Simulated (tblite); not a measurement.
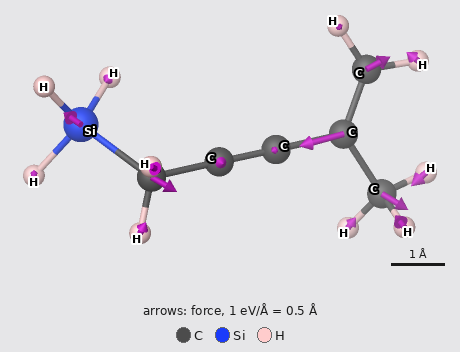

Starting geometry of C$_{6}$H$_{10}$Si with the computed forces as purple arrows. A ball-and-stick model, seen at a tilt.

All numbers below come from GFN2-xTB geometry optimisation, gas phase in tblite. 

**Is this structure relaxed? If not, where do the atoms go?**

It isn't relaxed: the largest force vector, on a C atom, is 1.84 eV/Å. The final displacements have little in common with the starting forces (cosine between the two patterns 0.09). The atom that moves furthest after the best rigid fit is an H atom (1.38 Å). By element the largest moves are H 1.38 Å, C 0.30 Å, Si 0.18 Å. Among the contacts that change: C–Si 1.874 → 1.914 Å, C–H 1.121 → 1.090 Å, C–C 1.469 → 1.439 Å, C–C 1.442 → 1.416 Å. Bond angles that change, for instance: C–C–H 116.3° → 121.5°, C–C–H 112.8° → 109.2°, C–Si–H 105.9° → 109.2°. Among other motions, groups turn about C–Si by about 60°. The energy falls by 22.8 kJ/mol in 138 geometry steps.

Time and hardware: the GFN2-xTB geometry optimisation behind this (17 atoms in its input) took 2.4 s of wall time on one thread of Intel Xeon at 2.5 GHz, with a peak memory of 0.18 GiB. The host was shared, so the time is rough.
